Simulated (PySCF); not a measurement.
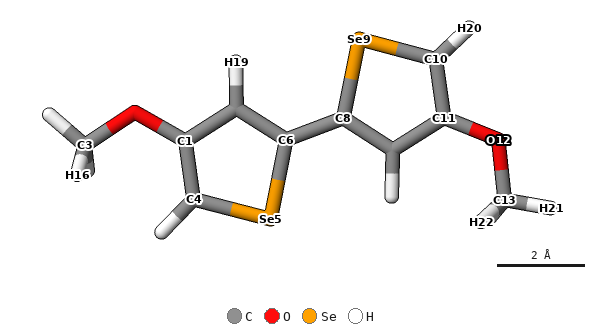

*The structure as given in the input (stick view, seen on its broad side; atoms are numbered from 1 in the order of the input).*

NMR shielding calculation of C10H10O2Se2

System: C10H10O2Se2.
Method: GIAO wB97X/6-31G* NMR shielding, non-relativistic, gas phase (PySCF 2.14.0).

The geometry comes from this level: GFN2-xTB. Figures and captions count atoms from 1; the log counts them from 0 in places.

**Input file**
```
{"job": {"xc": "wB97X", "basis": "6-31G*", "scf": {"guess": "atom"}, "kind": "nmr", "pop": false}, "charge": 0, "multiplicity": 1}
C      2.837845     0.073179    -0.174038
O      4.023873     0.508080     0.318063
C      5.191261    -0.020754    -0.261041
C      2.641897    -0.823393    -1.184350
Se     0.838746    -1.116866    -1.515492
C      0.480576     0.111218    -0.132102
C      1.643808     0.585525     0.402271
C     -0.851641     0.453733     0.254312
Se    -1.217640     1.697667     1.613956
C     -3.009923     1.382663     1.284887
C     -3.206533     0.466448     0.287448
O     -4.473053     0.127725    -0.071684
C     -4.626307    -0.818834    -1.103177
C     -2.011265    -0.043829    -0.278869
H      5.239621    -1.107616    -0.135859
H      5.251828     0.221680    -1.327224
H      6.023491     0.443398     0.265014
H      3.385566    -1.337491    -1.762940
H      1.667219     1.300961     1.209340
H     -3.786079     1.879874     1.834207
H     -5.700344    -0.943707    -1.230692
H     -4.189459    -0.464137    -2.042252
H     -4.179702    -1.781815    -0.835190
H     -1.985517    -0.773947    -1.073524
```

The first line tells a small driver script what to run in PySCF; the rest is the geometry in Å.

Hardware: 1 CPU thread, shared host.

Run as:
```bash
OMP_NUM_THREADS=1 python <driver script> task.json out
```

**Log**
```
final grid: 214368 points
cycle   1  E = -5339.6820541264  dE =  5.594e+00  |g| = 9.098e-01  |ddm| = 5.509e+00
cycle   2  E = -5339.7696475894  dE = -8.759e-02  |g| = 7.503e-01  |ddm| = 1.677e+00
cycle   3  E = -5339.8875112805  dE = -1.179e-01  |g| = 1.178e-01  |ddm| = 8.341e-01
cycle   4  E = -5339.8901372872  dE = -2.626e-03  |g| = 4.997e-02  |ddm| = 1.355e-01
cycle   5  E = -5339.8908331779  dE = -6.959e-04  |g| = 1.436e-02  |ddm| = 6.827e-02
cycle   6  E = -5339.8909125167  dE = -7.934e-05  |g| = 5.312e-03  |ddm| = 2.362e-02
cycle   7  E = -5339.8909337168  dE = -2.120e-05  |g| = 2.111e-03  |ddm| = 1.245e-02
cycle   8  E = -5339.8909402786  dE = -6.562e-06  |g| = 1.393e-03  |ddm| = 9.039e-03
cycle   9  E = -5339.8909412547  dE = -9.760e-07  |g| = 3.491e-04  |ddm| = 3.033e-03
cycle  10  E = -5339.8909413513  dE = -9.661e-08  |g| = 1.466e-04  |ddm| = 1.182e-03
cycle  11  E = -5339.8909413593  dE = -8.024e-09  |g| = 5.771e-05  |ddm| = 2.656e-04
cycle  12  E = -5339.8909413609  dE = -1.605e-09  |g| = 1.873e-05  |ddm| = 1.424e-04
cycle  13  E = -5339.8909413610  dE = -1.046e-10  |g| = 6.628e-06  |ddm| = 2.875e-05
converged SCF energy = -5339.8909413610

GIAO shielding tensors (ppm)
atom      isotropic    diamagn.    paramagn.     s11        s22        s33       span
  0 C       49.273     254.020    -204.747    -14.705     59.466    103.059    117.764
  1 O      256.863     390.637    -133.774    142.925    308.026    319.639    176.714
  2 C      144.982     239.541     -94.559    119.087    124.966    190.892     71.805
  3 C       99.950     265.796    -165.845     37.179     99.083    163.589    126.410
  4 Se    1486.581    3003.554   -1516.973   1132.014   1546.121   1781.607    649.593
  5 C       50.191     260.424    -210.233    -20.303     30.061    140.814    161.117
  6 C       83.730     263.567    -179.837     20.203     83.317    147.670    127.467
  7 C       49.536     258.540    -209.004    -22.286     30.104    140.791    163.076
  8 Se    1474.350    3002.514   -1528.164   1096.427   1594.627   1731.996    635.569
  9 C       90.753     263.451    -172.698     24.041     93.865    154.353    130.312
 10 C       50.379     252.646    -202.267    -13.402     61.318    103.220    116.621
 11 O      270.843     386.394    -115.552    174.673    315.156    322.699    148.025
 12 C      144.180     244.955    -100.775    121.363    121.568    189.609     68.246
 13 C       88.876     265.793    -176.917     19.649     87.320    159.659    140.010
 14 H       28.781      26.384       2.398     25.332     26.580     34.432      9.100
 15 H       28.773      26.056       2.717     25.303     26.590     34.425      9.122
 16 H       28.371      26.319       2.052     23.675     26.881     34.556     10.881
 17 H       26.880      30.664      -3.784     21.949     28.403     30.290      8.341
 18 H       25.840      34.389      -8.549     19.841     26.345     31.334     11.493
 19 H       26.331      27.301      -0.970     21.975     27.551     29.466      7.491
 20 H       28.423      27.511       0.912     23.638     27.106     34.524     10.886
 21 H       28.714      29.012      -0.298     24.846     27.244     34.051      9.204
 22 H       28.713      29.335      -0.622     24.860     27.237     34.043      9.183
 23 H       25.829      37.162     -11.333     19.341     25.465     32.681     13.340
```

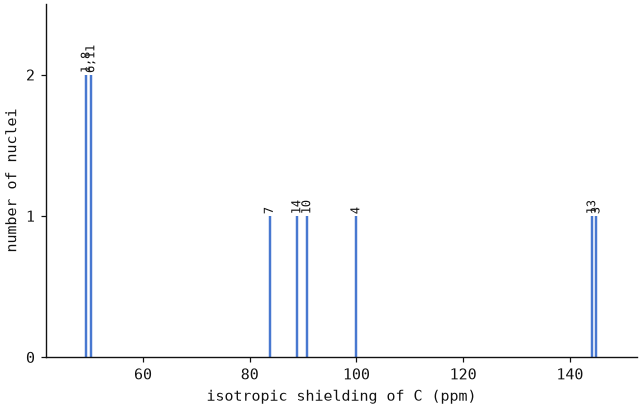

*Isotropic shieldings of the carbon nuclei in this fixed geometry, labelled by atom number; shielding grows to the right, so chemical shift grows to the left.*

The least shielded is C1 (49.3 ppm), the most shielded C3 (145.0 ppm).

**Summary**

| quantity | value |
| --- | --- |
| outcome | converged |
| total energy | −5339.890941 hartree |
| HOMO | −7.41 eV |
| LUMO | 0.59 eV |
| dipole moment | 2.36 D |
| isotropic shielding, C | 49.3 to 145.0 ppm |
| isotropic shielding, O | 256.9 to 270.8 ppm |
| isotropic shielding, Se | 1474.3 to 1486.6 ppm |
| isotropic shielding, H | 25.8 to 28.8 ppm |
| wall time | 2.1 min |
| peak memory | 1.7 GiB |

**Remarks**

Spin–orbit coupling is left out, which matters for the heavy atoms.

Hardware used: one thread of Arm Neoverse V2. The machine was shared with other jobs.
